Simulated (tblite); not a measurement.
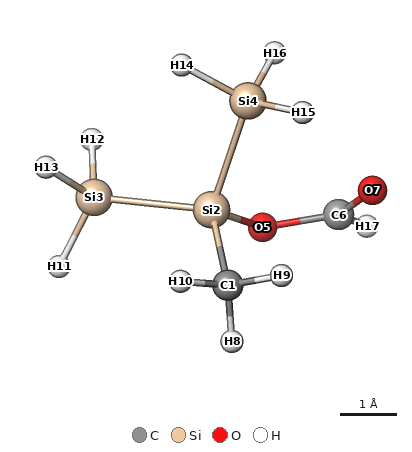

Starting structure of C₂H₁₀O₂Si₃. A ball-and-stick model, seen face on.

The calculation used GFN2-xTB geometry optimisation, gas phase (tblite 0.8.0).

```xyz
17

C     0.3903    0.2907    1.9107
Si   -0.0270   -0.2423    0.1716
Si   -1.6569   -1.7228    0.0612
Si   -0.6838    1.5745   -0.9897
O     1.3755   -0.9583   -0.5852
C     2.4253   -0.1992   -1.0806
O     2.3770    1.0600   -0.9588
H     1.0534   -0.3977    2.4559
H     0.9181    1.2748    1.8940
H    -0.5989    0.4144    2.4441
H    -1.4556   -2.9080    0.9055
H    -1.7922   -2.1075   -1.3651
H    -2.9946   -1.1488    0.4255
H    -2.1421    1.5999   -0.9630
H    -0.1455    2.7961   -0.4107
H    -0.3031    1.3771   -2.3901
H     3.2530   -0.6909   -1.5353
```

What does the optimiser find from here?

Answer. The energy falls by 0.929 eV in 153 geometry steps. The atom that moves furthest after the best rigid fit is O7 (1.13 Å). By element the largest moves are O 1.13 Å, H 1.10 Å, Si 0.40 Å, C 0.34 Å. Some distances before and after: Si4–O7 3.104 → 2.691 Å, Si2–Si3 2.205 → 2.330 Å, O5–C6 1.387 → 1.289 Å, Si2–Si4 2.254 → 2.334 Å. Bond angles that change, for instance: Si3–Si2–Si4 107.5° → 125.2°, C1–Si2–O5 110.0° → 99.4°, Si3–Si2–O5 107.3° → 98.5°. Among other motions, groups turn about Si2–O5 by about 45°, Si2–Si4 by about 40°. The run took 1.4 s on 1 thread of Arm Neoverse V1, on a shared host.

Final geometry:

```xyz
17

C     0.1415    0.3200    2.0790
Si   -0.1767   -0.0440    0.2242
Si   -1.4356   -1.9926    0.0020
Si   -0.4455    1.8857   -1.0611
O     1.3747   -0.6894   -0.2068
C     2.1014   -0.2257   -1.1655
O     1.8266    0.6996   -1.8827
H     0.5435   -0.5483    2.5965
H     0.8449    1.1381    2.2209
H    -0.7844    0.5983    2.5739
H    -0.9482   -3.1521    0.7607
H    -1.5312   -2.4473   -1.3910
H    -2.8050   -1.7495    0.4658
H    -1.6882    2.5265   -0.5791
H     0.6021    2.8932   -0.8983
H    -0.6743    1.5886   -2.4724
H     3.0472   -0.7888   -1.2760
```

The end point in the same view:

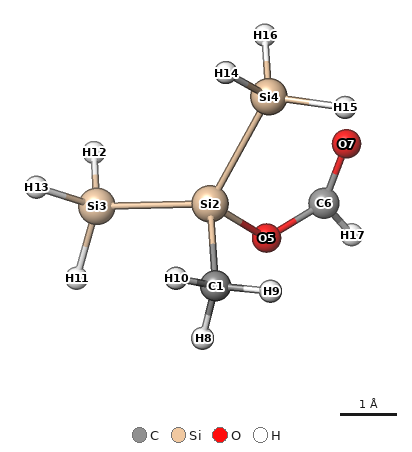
